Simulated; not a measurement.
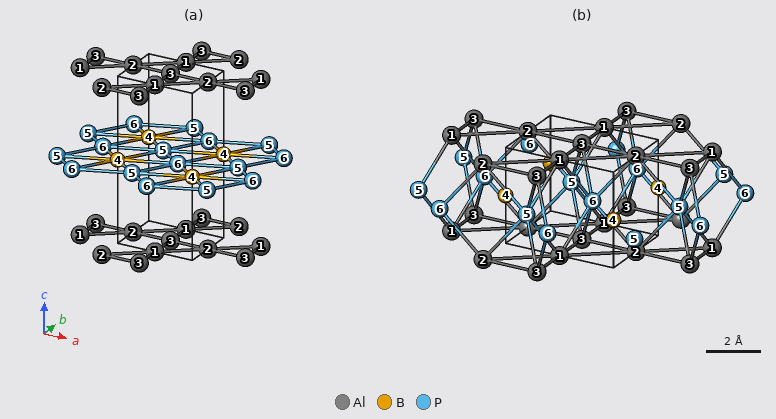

The structure of a crystal of Al₃BP₂ (a generated structure, set up in P6/mmm) (coarse preliminary run) before (left) and after (right) a relaxation, at one scale.

Style: ball-and-stick. Shown: the cell of the calculation, slightly off an axis.

Computed with DFT PBE, scalar-relativistic, plane waves, PAW. Set-up: plane-wave cutoff 420 eV; k-point mesh 6 × 6 × 4; occupations gaussian; smearing width 0.1 eV; no spin polarisation; cell and atoms relaxed; force threshold 0.04 eV/Å; at most 70 steps.

Q: What changed between the two?

A: The atoms keep their places relative to the cell (all moves are under 0.005 Å). The volume changes by +19.2 %, with a = b 4.049 → 5.839 Å (+44.2 %), c 6.356 → 3.643 Å (−42.7 %). Near-neighbour distances that change, for instance: P5–P6 2.338 → 3.371 Å, B4–P5 2.338 → 3.371 Å, Al1–P5 3.386 → 2.482 Å, Al1–Al2 2.025 → 2.919 Å. New near contacts form: Al1–P5 (3.39 → 2.48 Å), Al1–P6 (3.39 → 2.48 Å), Al2–P5 (3.39 → 2.48 Å), Al2–P6 (3.39 → 2.48 Å). Near contacts open: B4–P5 (2.34 → 3.37 Å), B4–P6 (2.34 → 3.37 Å). The space group stays P6/mmm (No. 191). The energy falls by 10.516 eV per cell of the calculation in 17 accepted moves (19 points after the start). All forces vanish by symmetry, so only the cell relaxes. Pressure: 45.24 GPa at the start and −0.29 GPa at the end. The SCF was repeated twice at an unchanged geometry on a basis and grid sized afresh for the cell, which shifted the energy by 0.542 eV per cell of the calculation at most. The run took 74 s on 1 thread of Intel(R) Xeon(R) Processor @ 2.70GHz, with other jobs on the host, peak memory 0.4 GiB.
